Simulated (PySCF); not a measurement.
## Electronic structure of C4H8FOP (SMILES COC/P=C(\C)F) in real space

```json
{"atom": "C", "x (Å)": "2.1079", "y (Å)": "0.1075", "z (Å)": "0.3512"}
{"atom": "O", "x (Å)": "1.1109", "y (Å)": "-0.8104", "z (Å)": "0.0096"}
{"atom": "C", "x (Å)": "0.5028", "y (Å)": "-0.5654", "z (Å)": "-1.2205"}
{"atom": "P", "x (Å)": "-0.5268", "y (Å)": "1.0169", "z (Å)": "-1.4110"}
{"atom": "C", "x (Å)": "-1.6262", "y (Å)": "0.8358", "z (Å)": "-0.1379"}
{"atom": "C", "x (Å)": "-1.7831", "y (Å)": "-0.1929", "z (Å)": "0.9183"}
{"atom": "F", "x (Å)": "-2.5552", "y (Å)": "1.7937", "z (Å)": "-0.0181"}
{"atom": "H", "x (Å)": "2.5340", "y (Å)": "-0.2060", "z (Å)": "1.3137"}
{"atom": "H", "x (Å)": "1.7064", "y (Å)": "1.1335", "z (Å)": "0.4554"}
{"atom": "H", "x (Å)": "2.9173", "y (Å)": "0.1297", "z (Å)": "-0.4044"}
{"atom": "H", "x (Å)": "-0.1393", "y (Å)": "-1.4324", "z (Å)": "-1.4418"}
{"atom": "H", "x (Å)": "1.2583", "y (Å)": "-0.5078", "z (Å)": "-2.0306"}
{"atom": "H", "x (Å)": "-0.9537", "y (Å)": "-0.9078", "z (Å)": "0.9195"}
{"atom": "H", "x (Å)": "-1.8211", "y (Å)": "0.3072", "z (Å)": "1.9005"}
{"atom": "H", "x (Å)": "-2.7468", "y (Å)": "-0.7144", "z (Å)": "0.7880"}
```

Geometry: PBE0-D3(BJ)/def2-SVP.

Computed with PySCF 2.14.0, CAM-B3LYP/def2-SVPD, SCF density, gas phase.

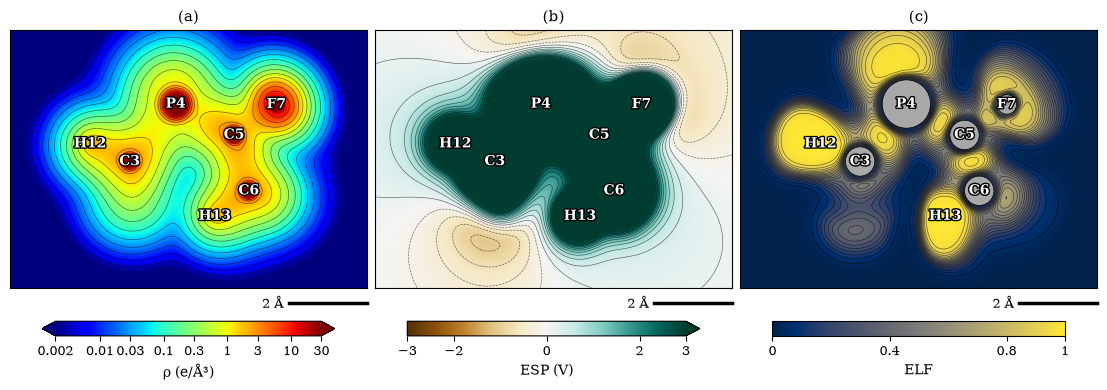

Figure 1. (a) electron density; (b) molecular electrostatic potential; (c) ELF on the plane of atoms P4, C5 and C6. Grey discs cover the atomic cores in the ELF map.

Interpret the plot.

- The section cuts through C, P, F and H sites.
- C–F (1.34 Å): ρ at the midpoint is about 2.3 e/Å³; the ELF peaks at about 0.85 between the atoms; a polar covalent bond.
- C–C (1.48 Å): the density is about 1.8 e/Å³ at the midpoint; the ELF peaks at about 0.95 between the atoms (localised, covalent bonding).
- C–P (1.69 Å): the density is about 1.4 e/Å³ at the midpoint; the ELF peaks at about 0.95 between the atoms: a covalent bond.
- C–H (1.09 Å): ρ at the midpoint is about 2 e/Å³; the ELF climbs to about 1 towards the hydrogen, as it does in any bond to H (an ordinary covalent bond to hydrogen).
- C–P (1.90 Å): ρ is about 1.1 e/Å³ halfway; the ELF peaks at about 0.95 between the atoms; localised, covalent bonding.
- The ELF also peaks beside F7 and P4, away from the bonds: lone-pair regions.
- In this plane, outside the dense part of the molecule, the potential is most negative (−1.1 V) near O2, which lies off the plane.

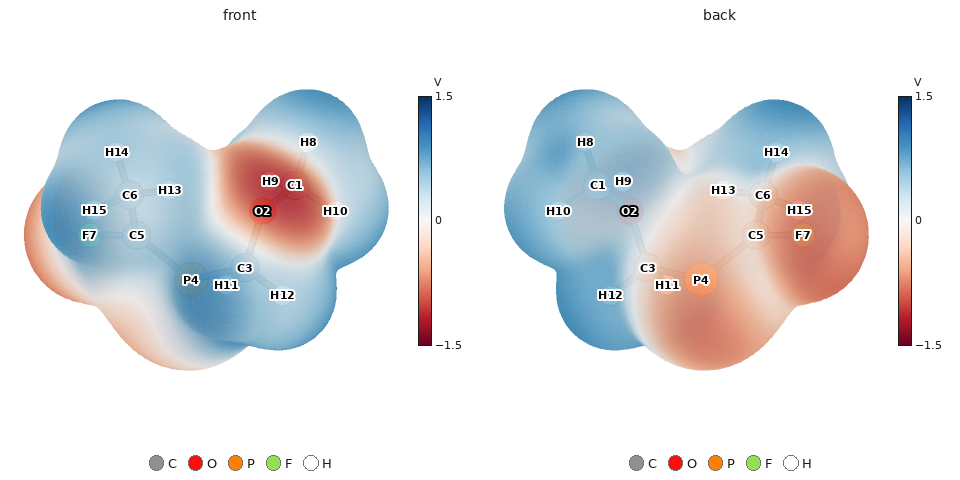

Figure 2. The electrostatic potential painted on the density surface at 0.002 e/bohr³, seen from the front and from behind; the colour scale runs from red (negative) to blue (positive).

Describe the electrostatic potential map.

The most negative region (about −1.1 V) lies over O2, the most positive (about +0.9 V) over H11, H12, H14 and H15. O2 is a likely acceptor of a hydrogen bond.

The TDDFT CAM-B3LYP/def2-SVPD run behind this (15 atoms in its input) took 2.8 min on one thread of Arm Neoverse V2, with a peak memory of 1 GiB. The host was shared with other jobs, which can slow a run.
